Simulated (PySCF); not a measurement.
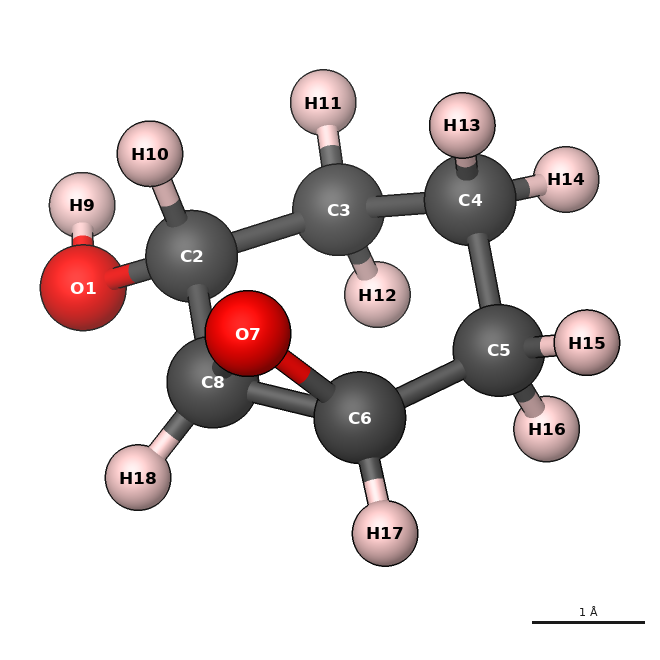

The atoms are numbered. Geometry: a frame of a GFN2-xTB molecular-dynamics simulation, not a minimum.

Estimate the angles O1–C2–C8, O1–C2–H10, C2–O1–H9, C2–C3–C4, C2–C3–H11, C2–C8–H18, C3–C2–C8, C4–C5–H16, C5–C4–H13, C6–C5–H15, O7–C6–C8, C8–C2–H10.

```tsv
angle	degrees
O1–C2–C8	111.1
O1–C2–H10	107.1
C2–O1–H9	107.0
C2–C3–C4	113.4
C2–C3–H11	109.2
C2–C8–H18	118.7
C3–C2–C8	111.4
C4–C5–H16	106.0
C5–C4–H13	99.5
C6–C5–H15	114.3
O7–C6–C8	57.6
C8–C2–H10	109.4
```

Run time: the PBE0/pcSseg-1 NMR shielding run behind this (18 atoms in its input) needed 89 s of wall time on one thread (processor not recorded).
